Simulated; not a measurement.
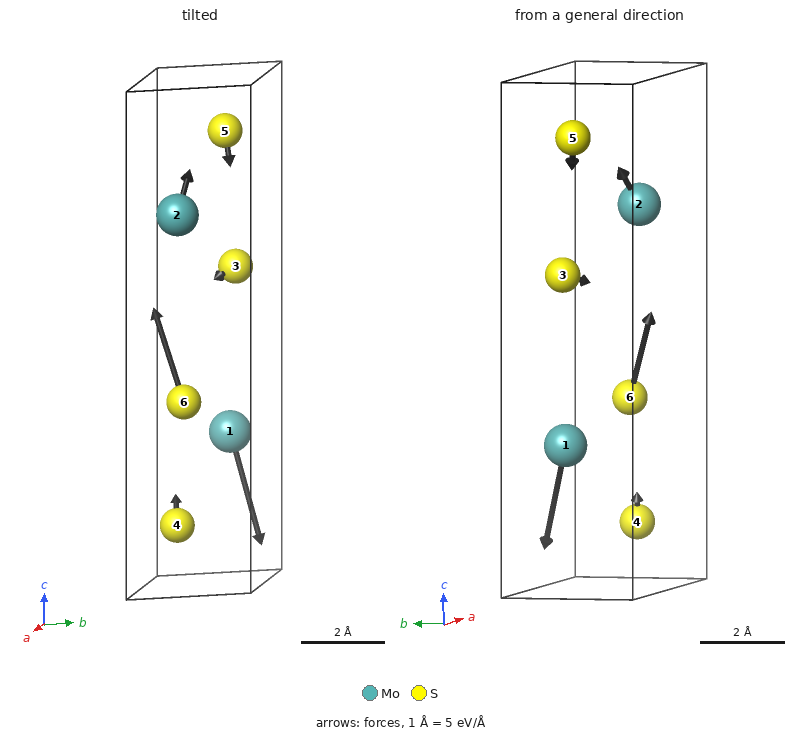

The crystal in a spheres-only representation, seen slightly off an axis and from a general direction. The frame is the simulation cell; atoms at its boundary are shown with their periodic copies. The arrows are the computed forces on the atoms.

System: MoS₂. Electronic-structure method: unnamed code, DFT, PAW plane waves, BLYP. Parameters: wavefunction cutoff 420 eV, a 7×7×2 mesh of k-points, Fermi-Dirac smearing of 0.1 eV, no spin polarisation.

Would an optimiser stop at this geometry?

No. The atoms still feel forces of up to about 12 eV/Å, far above a usual threshold of 0.01 to 0.03 eV/Å.

Which atom feels the largest force?

Mo1, about 12 eV/Å.

Provenance: a known structure type with the cell strained and the atoms shaken on purpose; not relaxed. A calculation with the program used it as input.

Cost: the run behind this (6 atoms in its input) took 21 s of wall time on 2 threads (processor not recorded). The program was a development build.
